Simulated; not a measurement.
```xyz
46

La   -0.0027   -0.0010    0.0045
O     0.4702   -0.4926    2.3316
C     1.4088   -0.3887    3.1841
C     1.1497   -0.8842    4.5855
C     2.6940    0.1767    2.8728
C     3.6705    0.2414    3.9115
N     4.4771    0.2972    4.7666
C     3.0508    0.6807    1.5739
C     4.4325    1.2503    1.3665
O     2.2553    0.6700    0.5812
H     1.8809   -1.6712    4.8630
H     1.2872   -0.0654    5.3215
H     0.1227   -1.2845    4.6551
H     5.2077    0.4926    1.6026
H     4.5426    1.5885    0.3209
H     4.6126    2.0987    2.0584
O    -2.3323    0.4654    0.4916
C    -3.1877    1.4011    0.3851
C    -4.5899    1.1370    0.8753
C    -2.8784    2.6882   -0.1771
C    -3.9200    3.6613   -0.2449
N    -4.7780    4.4647   -0.3031
C    -1.5783    3.0503   -0.6741
C    -1.3727    4.4336   -1.2403
O    -0.5831    2.2578   -0.6607
H    -4.8705    1.8635    1.6655
H    -5.3242    1.2777    0.0556
H    -4.6588    0.1078    1.2703
H    -1.6112    5.2065   -0.4809
H    -0.3267    4.5466   -1.5764
H    -2.0636    4.6148   -2.0892
O    -0.4868   -2.3293   -0.4717
C    -0.3801   -3.1805   -1.4113
C    -0.8692   -4.5842   -1.1530
C     0.1841   -2.8658   -2.6961
C     0.2527   -3.9032   -3.6737
N     0.3117   -4.7576   -4.4809
C     0.6826   -1.5645   -3.0516
C     1.2494   -1.3527   -4.4338
O     0.6679   -0.5726   -2.2550
H    -1.6566   -4.8638   -1.8829
H    -0.0478   -5.3168   -1.2934
H    -1.2671   -4.6569   -0.1253
H     0.4909   -1.5889   -5.2081
H     1.5846   -0.3059   -4.5423
H     2.0992   -2.0420   -4.6170
```

Geometry: PBE-D4/def2-SVP; core potentials replace the inner electrons of La.

Computed with RKS PBE0-D4/def2-TZVP.

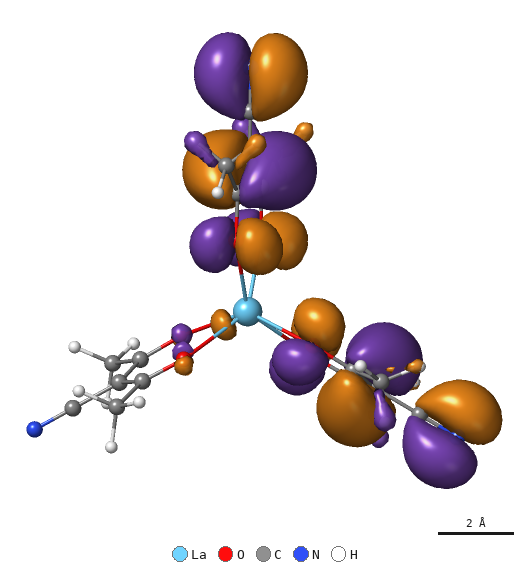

C18H18LaN3O6. The HOMO−1 at ±0.05 Å⁻³ᐟ² (orange and purple are the two phases), seen across its widest extent.

### Describe this orbital and give its energy.

By Hirshfeld shares it lies mainly on C20 (about 15 %), C35 (about 15 %), N22 (about 10 %) and N37 (about 10 %). It is one of a degenerate set, so its orientation is arbitrary. Its energy is −7.33 eV.

Cost: the PBE0-D4/def2-TZVP single point behind this (46 atoms in its input) took 8.5 s of wall time on one NVIDIA H100 GPU, with 2 threads of AMD EPYC 7R13. Launch command: `dft run in.yaml --threads 2 --pin off --events-out ev --progress --plain --max-ram 32768MiB --backend cuda --devices 0, --max-vram 18GiB`. The host and GPU were shared, so the time is rough. The program was a development build.
